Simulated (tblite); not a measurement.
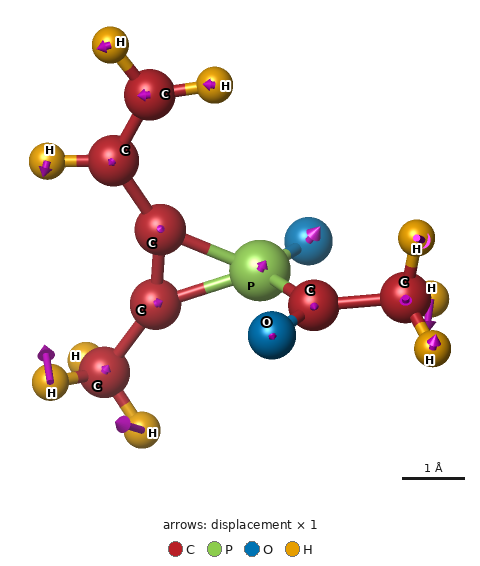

This is a relaxation of C$_{7}$H$_{9}$O$_{2}$P. The starting structure is drawn; purple arrows show the displacements, at their true length. The two geometries are superimposed by the best rigid fit.

A ball-and-stick model, seen at a tilt.

All numbers below come from GFN2-xTB geometry optimisation, gas phase (tblite). 

**Atoms of which element are displaced furthest, and by how much?**

Hydrogen: up to 0.85 Å, against 0.36 Å for oxygen.

**What did the optimiser do to the structure, and how much energy did it gain?**

The largest move after the best rigid fit is that of an H atom, 0.85 Å. By element the largest moves are H 0.85 Å, O 0.36 Å, C 0.21 Å, P 0.20 Å. Among the contacts that change: C–P 1.790 → 1.863 Å, C–C 1.463 → 1.425 Å, C–P 1.779 → 1.809 Å, C–H 1.103 → 1.076 Å. Among the angles between lasting bonds that change: P–C–C 122.6° → 111.0°, C–P–C 118.8° → 110.4°, C–C–O 120.7° → 128.3°. Among other motions, torsion angles change about C–C by about 45°, C–C by about 35°. After 144 geometry steps the energy has fallen by 0.478 eV.

Time and hardware: the GFN2-xTB geometry optimisation behind this (19 atoms in its input) took 1.2 s of wall time on one thread of Arm Neoverse V1, with a peak memory of 0.18 GiB. The host was shared with other jobs.
